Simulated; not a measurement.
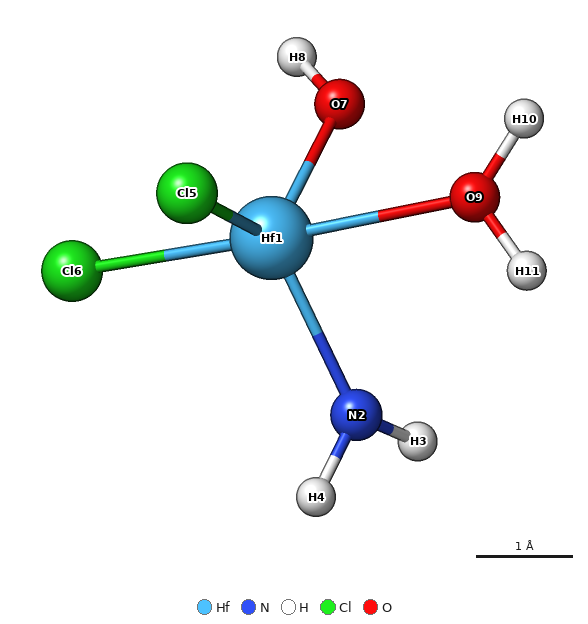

Figure 1. The structure as given in the input (ball-and-stick view, seen at a tilt; atoms are numbered from 1 in the order of the input). Sticks mark near contacts.

# Run report: HfNH5Cl2O2, molecular dynamics (part 1 of 3)

System: HfNH5Cl2O2.
Method: RKS BLYP-D4/def2-SVP.

It belongs to a series of runs on one base structure; here: dynamics from the highest image of the converged band. Figures and captions count atoms from 1; the log counts them from 0 in places.

Input:
```yaml
crystal:
  periodic: [false, false, false]
  atoms:
    - { symbol: Hf, position_ang: [0.076457, -0.204471, 0.291617] }
    - { symbol: "N", position_ang: [0.018955, 0.25454, 2.299306] }
    - { symbol: H, position_ang: [-0.695915, -0.060266, 2.96743] }
    - { symbol: H, position_ang: [0.445894, 1.111034, 2.67732] }
    - { symbol: Cl, position_ang: [2.213123, 0.157209, -0.782125] }
    - { symbol: Cl, position_ang: [-1.1184, 1.660558, -0.648074] }
    - { symbol: O, position_ang: [-1.185807, -1.609138, -0.269445] }
    - { symbol: H, position_ang: [-1.942443, -1.55332, -0.879362] }
    - { symbol: O, position_ang: [1.081422, -2.147979, 1.207568] }
    - { symbol: H, position_ang: [1.159721, -3.063066, 0.877304] }
    - { symbol: H, position_ang: [1.415591, -2.100099, 2.123361] }
basis:
  gaussian: { orbitals: def2-SVP }
hamiltonian:
  xc: blyp
  dispersion: d4
md:
  timestep: 0.5
  n_steps: 176
  ensemble: nve
  temperature: 300.0
  initial_velocities: maxwell_boltzmann
  seed: 11386
```

Hardware: 4 threads of Arm Neoverse V2, 24 GiB of memory available, shared host.

Launch command:
```bash
dft run input.yaml --threads 4 --pin off --max-ram 5120MiB --backend cpu --events-out ev --progress --plain --runs-dir out
```

The program's output:
```
Engine: dft, aarch64-unknown-linux-gnu
Functional definition: BLYP
  parameter beta = 0.0042
  parameter a = 0.04918
  parameter b = 0.132
  parameter c = 0.2533
  parameter d = 0.349
  exchange = b88_x(beta = beta)
  correlation = lyp_c(a = a, b = b, c = c, d = d)
1452 factors; their error is unknown
mean field evaluation 1: about -31990.5573 eV, gradient 1.0e2 eV
mean field evaluation 2: about -31794.9760 eV, gradient 2.9e2 eV
mean field evaluation 4: about -32008.8281 eV, gradient 3.5e1 eV
mean field evaluation 8: about -32011.2015 eV, gradient 5.3e-1 eV
mean field evaluation 16: about -32011.1002 eV, gradient 1.3e-3 eV
mean field -32011.10016377 eV, -1176.3862331154 hartree, gradient 4.4e-5 eV, S^2 0.000000; 0 other end points of the search recorded, 0 dependent functions left out
the calculation of the forces begins
reference -32011.10064215 eV, -1176.3862506956 hartree; 37, 37 occupied and 98, 98 virtual orbitals, 1452 factors
md step     0: t =     0.00 fs  T =   300.0 K  F+E_penalty+E_count = -32011.65381098 eV  E_kin = 0.349002 eV  conserved = -32011.30480898 eV  (32 SCF iters)
these checks for a lower state are left out or cut short: starts, cluster_reference, orbital_swaps, neighbouring_geometries, increment
1452 factors; their error is unknown
mean field -32011.09384504 eV, -1176.3860009066 hartree, gradient 1.5e-5 eV, S^2 0.000000; 0 other end points of the search recorded, 0 dependent functions left out
the calculation of the forces begins
reference -32011.09432339 eV, -1176.3860184857 hartree; 37, 37 occupied and 98, 98 virtual orbitals, 1452 factors
md step     1: t =     0.50 fs  T =   294.5 K  F+E_penalty+E_count = -32011.64718980 eV  E_kin = 0.342623 eV  conserved = -32011.30456649 eV  (33 SCF iters, 3 dispersion substeps)
[... from here on the SCF iterations and repeated set-up lines of each step are left out, up to the last step ...]
md step     2: t =     1.00 fs  T =   280.1 K  F+E_penalty+E_count = -32011.62997925 eV  E_kin = 0.325840 eV  conserved = -32011.30413924 eV  (34 SCF iters, 3 dispersion substeps)
md step     3: t =     1.50 fs  T =   262.1 K  F+E_penalty+E_count = -32011.60858323 eV  E_kin = 0.304875 eV  conserved = -32011.30370776 eV  (33 SCF iters, 3 dispersion substeps)
md step     4: t =     2.00 fs  T =   246.0 K  F+E_penalty+E_count = -32011.58962897 eV  E_kin = 0.286212 eV  conserved = -32011.30341687 eV  (32 SCF iters, 3 dispersion substeps)
md step     5: t =     2.50 fs  T =   235.8 K  F+E_penalty+E_count = -32011.57765926 eV  E_kin = 0.274320 eV  conserved = -32011.30333971 eV  (33 SCF iters, 3 dispersion substeps)
md step     6: t =     3.00 fs  T =   232.5 K  F+E_penalty+E_count = -32011.57392464 eV  E_kin = 0.270452 eV  conserved = -32011.30347267 eV  (33 SCF iters, 3 dispersion substeps)
md step     7: t =     3.50 fs  T =   234.4 K  F+E_penalty+E_count = -32011.57639836 eV  E_kin = 0.272648 eV  conserved = -32011.30374988 eV  (33 SCF iters, 3 dispersion substeps)
md step     8: t =     4.00 fs  T =   237.9 K  F+E_penalty+E_count = -32011.58079666 eV  E_kin = 0.276728 eV  conserved = -32011.30406874 eV  (32 SCF iters, 3 dispersion substeps)
md step     9: t =     4.50 fs  T =   238.9 K  F+E_penalty+E_count = -32011.58221696 eV  E_kin = 0.277903 eV  conserved = -32011.30431402 eV  (33 SCF iters, 3 dispersion substeps)
md step    10: t =     5.00 fs  T =   234.3 K  F+E_penalty+E_count = -32011.57698122 eV  E_kin = 0.272598 eV  conserved = -32011.30438328 eV  (34 SCF iters, 3 dispersion substeps)
md step    11: t =     5.50 fs  T =   223.5 K  F+E_penalty+E_count = -32011.56423371 eV  E_kin = 0.260011 eV  conserved = -32011.30422249 eV  (33 SCF iters, 3 dispersion substeps)
md step    12: t =     6.00 fs  T =   208.8 K  F+E_penalty+E_count = -32011.54671870 eV  E_kin = 0.242852 eV  conserved = -32011.30386677 eV  (34 SCF iters, 3 dispersion substeps)
md step    13: t =     6.50 fs  T =   194.8 K  F+E_penalty+E_count = -32011.53012716 eV  E_kin = 0.226666 eV  conserved = -32011.30346099 eV  (34 SCF iters, 3 dispersion substeps)
md step    14: t =     7.00 fs  T =   187.0 K  F+E_penalty+E_count = -32011.52078933 eV  E_kin = 0.217575 eV  conserved = -32011.30321413 eV  (33 SCF iters, 3 dispersion substeps)
md step    15: t =     7.50 fs  T =   188.4 K  F+E_penalty+E_count = -32011.52247642 eV  E_kin = 0.219193 eV  conserved = -32011.30328335 eV  (34 SCF iters, 3 dispersion substeps)
md step    16: t =     8.00 fs  T =   198.1 K  F+E_penalty+E_count = -32011.53407079 eV  E_kin = 0.230413 eV  conserved = -32011.30365788 eV  (33 SCF iters, 3 dispersion substeps)
md step    17: t =     8.50 fs  T =   211.1 K  F+E_penalty+E_count = -32011.54977807 eV  E_kin = 0.245628 eV  conserved = -32011.30415008 eV  (34 SCF iters, 3 dispersion substeps)
md step    18: t =     9.00 fs  T =   221.3 K  F+E_penalty+E_count = -32011.56196829 eV  E_kin = 0.257453 eV  conserved = -32011.30451555 eV  (33 SCF iters, 3 dispersion substeps)
md step    19: t =     9.50 fs  T =   223.7 K  F+E_penalty+E_count = -32011.56488101 eV  E_kin = 0.260279 eV  conserved = -32011.30460179 eV  (33 SCF iters, 3 dispersion substeps)
md step    20: t =    10.00 fs  T =   217.1 K  F+E_penalty+E_count = -32011.55700097 eV  E_kin = 0.252589 eV  conserved = -32011.30441176 eV  (33 SCF iters, 3 dispersion substeps)
md step    21: t =    10.50 fs  T =   203.7 K  F+E_penalty+E_count = -32011.54109420 eV  E_kin = 0.237027 eV  conserved = -32011.30406758 eV  (33 SCF iters, 3 dispersion substeps)
md step    22: t =    11.00 fs  T =   188.0 K  F+E_penalty+E_count = -32011.52238829 eV  E_kin = 0.218660 eV  conserved = -32011.30372828 eV  (33 SCF iters, 3 dispersion substeps)
md step    23: t =    11.50 fs  T =   174.2 K  F+E_penalty+E_count = -32011.50612243 eV  E_kin = 0.202604 eV  conserved = -32011.30351837 eV  (34 SCF iters, 3 dispersion substeps)
md step    24: t =    12.00 fs  T =   165.1 K  F+E_penalty+E_count = -32011.49558917 eV  E_kin = 0.192100 eV  conserved = -32011.30348952 eV  (34 SCF iters, 3 dispersion substeps)
md step    25: t =    12.50 fs  T =   161.3 K  F+E_penalty+E_count = -32011.49128087 eV  E_kin = 0.187660 eV  conserved = -32011.30362089 eV  (34 SCF iters, 3 dispersion substeps)
md step    26: t =    13.00 fs  T =   161.0 K  F+E_penalty+E_count = -32011.49118732 eV  E_kin = 0.187346 eV  conserved = -32011.30384142 eV  (33 SCF iters, 3 dispersion substeps)
md step    27: t =    13.50 fs  T =   161.5 K  F+E_penalty+E_count = -32011.49190244 eV  E_kin = 0.187840 eV  conserved = -32011.30406274 eV  (33 SCF iters, 3 dispersion substeps)
md step    28: t =    14.00 fs  T =   159.7 K  F+E_penalty+E_count = -32011.49002769 eV  E_kin = 0.185820 eV  conserved = -32011.30420786 eV  (34 SCF iters, 3 dispersion substeps)
md step    29: t =    14.50 fs  T =   154.0 K  F+E_penalty+E_count = -32011.48339977 eV  E_kin = 0.179168 eV  conserved = -32011.30423154 eV  (34 SCF iters, 3 dispersion substeps)
md step    30: t =    15.00 fs  T =   144.1 K  F+E_penalty+E_count = -32011.47181867 eV  E_kin = 0.167693 eV  conserved = -32011.30412590 eV  (34 SCF iters, 3 dispersion substeps)
md step    31: t =    15.50 fs  T =   131.7 K  F+E_penalty+E_count = -32011.45716239 eV  E_kin = 0.153245 eV  conserved = -32011.30391694 eV  (34 SCF iters, 3 dispersion substeps)
md step    32: t =    16.00 fs  T =   119.7 K  F+E_penalty+E_count = -32011.44292768 eV  E_kin = 0.139265 eV  conserved = -32011.30366238 eV  (33 SCF iters, 3 dispersion substeps)
md step    33: t =    16.50 fs  T =   111.6 K  F+E_penalty+E_count = -32011.43324182 eV  E_kin = 0.129787 eV  conserved = -32011.30345464 eV  (33 SCF iters, 3 dispersion substeps)
md step    34: t =    17.00 fs  T =   110.0 K  F+E_penalty+E_count = -32011.43136756 eV  E_kin = 0.127966 eV  conserved = -32011.30340189 eV  (34 SCF iters, 3 dispersion substeps)
md step    35: t =    17.50 fs  T =   115.6 K  F+E_penalty+E_count = -32011.43806853 eV  E_kin = 0.134508 eV  conserved = -32011.30356082 eV  (33 SCF iters, 3 dispersion substeps)
md step    36: t =    18.00 fs  T =   126.3 K  F+E_penalty+E_count = -32011.45083455 eV  E_kin = 0.146966 eV  conserved = -32011.30386813 eV  (33 SCF iters, 3 dispersion substeps)
md step    37: t =    18.50 fs  T =   138.2 K  F+E_penalty+E_count = -32011.46489324 eV  E_kin = 0.160731 eV  conserved = -32011.30416209 eV  (33 SCF iters, 3 dispersion substeps)
md step    38: t =    19.00 fs  T =   147.3 K  F+E_penalty+E_count = -32011.47564464 eV  E_kin = 0.171349 eV  conserved = -32011.30429520 eV  (33 SCF iters, 3 dispersion substeps)
md step    39: t =    19.50 fs  T =   151.9 K  F+E_penalty+E_count = -32011.48089002 eV  E_kin = 0.176659 eV  conserved = -32011.30423073 eV  (33 SCF iters, 3 dispersion substeps)
md step    40: t =    20.00 fs  T =   152.5 K  F+E_penalty+E_count = -32011.48143566 eV  E_kin = 0.177391 eV  conserved = -32011.30404507 eV  (33 SCF iters, 3 dispersion substeps)
md step    41: t =    20.50 fs  T =   151.4 K  F+E_penalty+E_count = -32011.47999568 eV  E_kin = 0.176138 eV  conserved = -32011.30385744 eV  (33 SCF iters, 3 dispersion substeps)
md step    42: t =    21.00 fs  T =   151.0 K  F+E_penalty+E_count = -32011.47940287 eV  E_kin = 0.175648 eV  conserved = -32011.30375491 eV  (33 SCF iters, 3 dispersion substeps)
md step    43: t =    21.50 fs  T =   152.6 K  F+E_penalty+E_count = -32011.48125827 eV  E_kin = 0.177501 eV  conserved = -32011.30375689 eV  (34 SCF iters, 3 dispersion substeps)
md step    44: t =    22.00 fs  T =   156.2 K  F+E_penalty+E_count = -32011.48558646 eV  E_kin = 0.181761 eV  conserved = -32011.30382548 eV  (34 SCF iters, 3 dispersion substeps)
md step    45: t =    22.50 fs  T =   161.1 K  F+E_penalty+E_count = -32011.49136964 eV  E_kin = 0.187466 eV  conserved = -32011.30390323 eV  (34 SCF iters, 3 dispersion substeps)
md step    46: t =    23.00 fs  T =   166.3 K  F+E_penalty+E_count = -32011.49739734 eV  E_kin = 0.193444 eV  conserved = -32011.30395352 eV  (33 SCF iters, 3 dispersion substeps)
md step    47: t =    23.50 fs  T =   170.9 K  F+E_penalty+E_count = -32011.50282455 eV  E_kin = 0.198844 eV  conserved = -32011.30398025 eV  (33 SCF iters, 3 dispersion substeps)
md step    48: t =    24.00 fs  T =   174.6 K  F+E_penalty+E_count = -32011.50713889 eV  E_kin = 0.203124 eV  conserved = -32011.30401514 eV  (33 SCF iters, 3 dispersion substeps)
md step    49: t =    24.50 fs  T =   176.8 K  F+E_penalty+E_count = -32011.50972904 eV  E_kin = 0.205652 eV  conserved = -32011.30407723 eV  (33 SCF iters, 3 dispersion substeps)
md step    50: t =    25.00 fs  T =   176.7 K  F+E_penalty+E_count = -32011.50964782 eV  E_kin = 0.205513 eV  conserved = -32011.30413515 eV  (34 SCF iters, 3 dispersion substeps)
md step    51: t =    25.50 fs  T =   173.6 K  F+E_penalty+E_count = -32011.50609867 eV  E_kin = 0.201983 eV  conserved = -32011.30411532 eV  (34 SCF iters, 3 dispersion substeps)
md step    52: t =    26.00 fs  T =   168.1 K  F+E_penalty+E_count = -32011.49949624 eV  E_kin = 0.195529 eV  conserved = -32011.30396717 eV  (34 SCF iters, 3 dispersion substeps)
md step    53: t =    26.50 fs  T =   162.0 K  F+E_penalty+E_count = -32011.49214880 eV  E_kin = 0.188416 eV  conserved = -32011.30373302 eV  (34 SCF iters, 3 dispersion substeps)
md step    54: t =    27.00 fs  T =   158.2 K  F+E_penalty+E_count = -32011.48758913 eV  E_kin = 0.184048 eV  conserved = -32011.30354071 eV  (34 SCF iters, 3 dispersion substeps)
md step    55: t =    27.50 fs  T =   159.2 K  F+E_penalty+E_count = -32011.48868756 eV  E_kin = 0.185180 eV  conserved = -32011.30350778 eV  (34 SCF iters, 3 dispersion substeps)
md step    56: t =    28.00 fs  T =   165.3 K  F+E_penalty+E_count = -32011.49593216 eV  E_kin = 0.192288 eV  conserved = -32011.30364387 eV  (33 SCF iters, 3 dispersion substeps)
md step    57: t =    28.50 fs  T =   174.8 K  F+E_penalty+E_count = -32011.50726118 eV  E_kin = 0.203409 eV  conserved = -32011.30385199 eV  (33 SCF iters, 3 dispersion substeps)
md step    58: t =    29.00 fs  T =   185.2 K  F+E_penalty+E_count = -32011.51946407 eV  E_kin = 0.215449 eV  conserved = -32011.30401530 eV  (33 SCF iters, 3 dispersion substeps)
md step    59: t =    29.50 fs  T =   194.1 K  F+E_penalty+E_count = -32011.52992485 eV  E_kin = 0.225847 eV  conserved = -32011.30407821 eV  (33 SCF iters, 3 dispersion substeps)
md step    60: t =    30.00 fs  T =   200.7 K  F+E_penalty+E_count = -32011.53752087 eV  E_kin = 0.233463 eV  conserved = -32011.30405755 eV  (34 SCF iters, 3 dispersion substeps)
md step    61: t =    30.50 fs  T =   205.0 K  F+E_penalty+E_count = -32011.54245668 eV  E_kin = 0.238456 eV  conserved = -32011.30400091 eV  (33 SCF iters, 3 dispersion substeps)
md step    62: t =    31.00 fs  T =   207.7 K  F+E_penalty+E_count = -32011.54560618 eV  E_kin = 0.241666 eV  conserved = -32011.30394063 eV  (33 SCF iters, 3 dispersion substeps)
md step    63: t =    31.50 fs  T =   209.9 K  F+E_penalty+E_count = -32011.54801521 eV  E_kin = 0.244133 eV  conserved = -32011.30388181 eV  (33 SCF iters, 3 dispersion substeps)
md step    64: t =    32.00 fs  T =   212.3 K  F+E_penalty+E_count = -32011.55075677 eV  E_kin = 0.246932 eV  conserved = -32011.30382493 eV  (33 SCF iters, 3 dispersion substeps)
md step    65: t =    32.50 fs  T =   215.8 K  F+E_penalty+E_count = -32011.55484745 eV  E_kin = 0.251055 eV  conserved = -32011.30379283 eV  (33 SCF iters, 3 dispersion substeps)
md step    66: t =    33.00 fs  T =   220.9 K  F+E_penalty+E_count = -32011.56085125 eV  E_kin = 0.257020 eV  conserved = -32011.30383170 eV  (33 SCF iters, 3 dispersion substeps)
md step    67: t =    33.50 fs  T =   227.1 K  F+E_penalty+E_count = -32011.56818241 eV  E_kin = 0.264207 eV  conserved = -32011.30397497 eV  (33 SCF iters, 3 dispersion substeps)
md step    68: t =    34.00 fs  T =   232.5 K  F+E_penalty+E_count = -32011.57466211 eV  E_kin = 0.270471 eV  conserved = -32011.30419156 eV  (33 SCF iters, 3 dispersion substeps)
md step    69: t =    34.50 fs  T =   234.4 K  F+E_penalty+E_count = -32011.57705647 eV  E_kin = 0.272684 eV  conserved = -32011.30437231 eV  (32 SCF iters, 3 dispersion substeps)
md step    70: t =    35.00 fs  T =   230.7 K  F+E_penalty+E_count = -32011.57275543 eV  E_kin = 0.268373 eV  conserved = -32011.30438280 eV  (34 SCF iters, 3 dispersion substeps)
md step    71: t =    35.50 fs  T =   221.4 K  F+E_penalty+E_count = -32011.56175649 eV  E_kin = 0.257592 eV  conserved = -32011.30416482 eV  (34 SCF iters, 3 dispersion substeps)
md step    72: t =    36.00 fs  T =   209.4 K  F+E_penalty+E_count = -32011.54746317 eV  E_kin = 0.243654 eV  conserved = -32011.30380877 eV  (34 SCF iters, 3 dispersion substeps)
md step    73: t =    36.50 fs  T =   199.2 K  F+E_penalty+E_count = -32011.53527076 eV  E_kin = 0.231749 eV  conserved = -32011.30352178 eV  (33 SCF iters, 3 dispersion substeps)
md step    74: t =    37.00 fs  T =   194.3 K  F+E_penalty+E_count = -32011.52947356 eV  E_kin = 0.225988 eV  conserved = -32011.30348507 eV  (31 SCF iters, 3 dispersion substeps)
md step    75: t =    37.50 fs  T =   195.0 K  F+E_penalty+E_count = -32011.53059707 eV  E_kin = 0.226886 eV  conserved = -32011.30371153 eV  (32 SCF iters, 3 dispersion substeps)
md step    76: t =    38.00 fs  T =   198.7 K  F+E_penalty+E_count = -32011.53521228 eV  E_kin = 0.231174 eV  conserved = -32011.30403818 eV  (31 SCF iters, 3 dispersion substeps)
md step    77: t =    38.50 fs  T =   201.2 K  F+E_penalty+E_count = -32011.53834090 eV  E_kin = 0.234081 eV  conserved = -32011.30425988 eV  (31 SCF iters, 3 dispersion substeps)
md step    78: t =    39.00 fs  T =   199.6 K  F+E_penalty+E_count = -32011.53653043 eV  E_kin = 0.232258 eV  conserved = -32011.30427223 eV  (31 SCF iters, 3 dispersion substeps)
md step    79: t =    39.50 fs  T =   193.7 K  F+E_penalty+E_count = -32011.52949192 eV  E_kin = 0.225382 eV  conserved = -32011.30411002 eV  (32 SCF iters, 3 dispersion substeps)
md step    80: t =    40.00 fs  T =   185.5 K  F+E_penalty+E_count = -32011.51966962 eV  E_kin = 0.215787 eV  conserved = -32011.30388252 eV  (33 SCF iters, 3 dispersion substeps)
md step    81: t =    40.50 fs  T =   177.9 K  F+E_penalty+E_count = -32011.51062301 eV  E_kin = 0.206935 eV  conserved = -32011.30368841 eV  (33 SCF iters, 3 dispersion substeps)
md step    82: t =    41.00 fs  T =   173.5 K  F+E_penalty+E_count = -32011.50547402 eV  E_kin = 0.201896 eV  conserved = -32011.30357760 eV  (33 SCF iters, 3 dispersion substeps)
md step    83: t =    41.50 fs  T =   174.0 K  F+E_penalty+E_count = -32011.50603372 eV  E_kin = 0.202467 eV  conserved = -32011.30356681 eV  (33 SCF iters, 3 dispersion substeps)
md step    84: t =    42.00 fs  T =   179.5 K  F+E_penalty+E_count = -32011.51245636 eV  E_kin = 0.208792 eV  conserved = -32011.30366410 eV  (32 SCF iters, 3 dispersion substeps)
md step    85: t =    42.50 fs  T =   188.5 K  F+E_penalty+E_count = -32011.52310951 eV  E_kin = 0.219246 eV  conserved = -32011.30386381 eV  (33 SCF iters, 3 dispersion substeps)
md step    86: t =    43.00 fs  T =   198.2 K  F+E_penalty+E_count = -32011.53472739 eV  E_kin = 0.230606 eV  conserved = -32011.30412128 eV  (33 SCF iters, 3 dispersion substeps)
md step    87: t =    43.50 fs  T =   205.3 K  F+E_penalty+E_count = -32011.54317823 eV  E_kin = 0.238833 eV  conserved = -32011.30434552 eV  (33 SCF iters, 3 dispersion substeps)
md step    88: t =    44.00 fs  T =   206.7 K  F+E_penalty+E_count = -32011.54490978 eV  E_kin = 0.240478 eV  conserved = -32011.30443129 eV  (33 SCF iters, 3 dispersion substeps)
md step    89: t =    44.50 fs  T =   201.4 K  F+E_penalty+E_count = -32011.53856550 eV  E_kin = 0.234248 eV  conserved = -32011.30431716 eV  (34 SCF iters, 3 dispersion substeps)
md step    90: t =    45.00 fs  T =   190.7 K  F+E_penalty+E_count = -32011.52589104 eV  E_kin = 0.221856 eV  conserved = -32011.30403553 eV  (34 SCF iters, 3 dispersion substeps)
md step    91: t =    45.50 fs  T =   178.3 K  F+E_penalty+E_count = -32011.51119052 eV  E_kin = 0.207471 eV  conserved = -32011.30371969 eV  (34 SCF iters, 3 dispersion substeps)
md step    92: t =    46.00 fs  T =   168.3 K  F+E_penalty+E_count = -32011.49927489 eV  E_kin = 0.195733 eV  conserved = -32011.30354178 eV  (33 SCF iters, 3 dispersion substeps)
```

Time and hardware: the BLYP-D4/def2-SVP dynamics run behind this (11 atoms in its input) took 6.8 min (wall time) on 4 threads of Arm Neoverse V2. The machine was shared, so the time is rough. The program was a development build.
